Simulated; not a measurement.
# InCl₃ monolayer: electron bands in an electric field

InCl₃ monolayer, a = 6.469 Å in the plane. Computed with PBE (a plane-wave cutoff of 420 eV and 12 × 12 × 1 k-points). The field stands at right angles to the layer. Each panel has its zero at its own valence-band top.

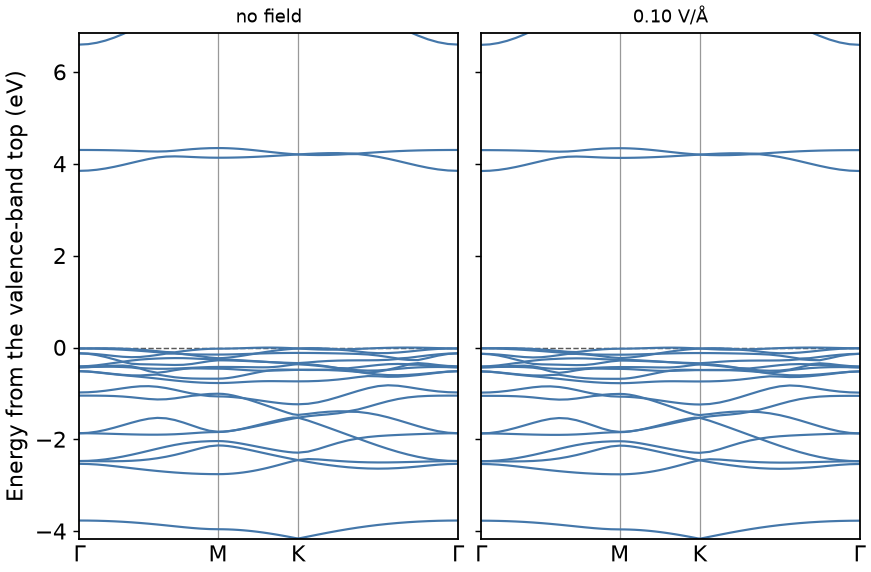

| field | gap on the path (eV) | smallest vertical gap (eV) | valence top | conduction bottom |
| --- | --- | --- | --- | --- |
| no field | 3.85 | 3.87 | between Γ and K (about 31 % of the way from Γ) | Γ |
| 0.10 V/Å | 3.84 | 3.86 | between Γ and K (about 31 % of the way from Γ) | Γ |

The gap on this path changes by less than 0.01 eV. PBE as a rule gives too small a gap, so the measured one is probably larger. Spin–orbit coupling is left out.

Run times and hardware (PBE-D3(BJ), InCl3, 8 atoms, k-mesh 12×12×1, cutoff 420 eV), all on 2 threads of Arm Neoverse N1, shared host:

| run | wall time |
| --- | --- |
| SCF, bands and DOS | 1.9 min |
| SCF and bands | 1.9 min |
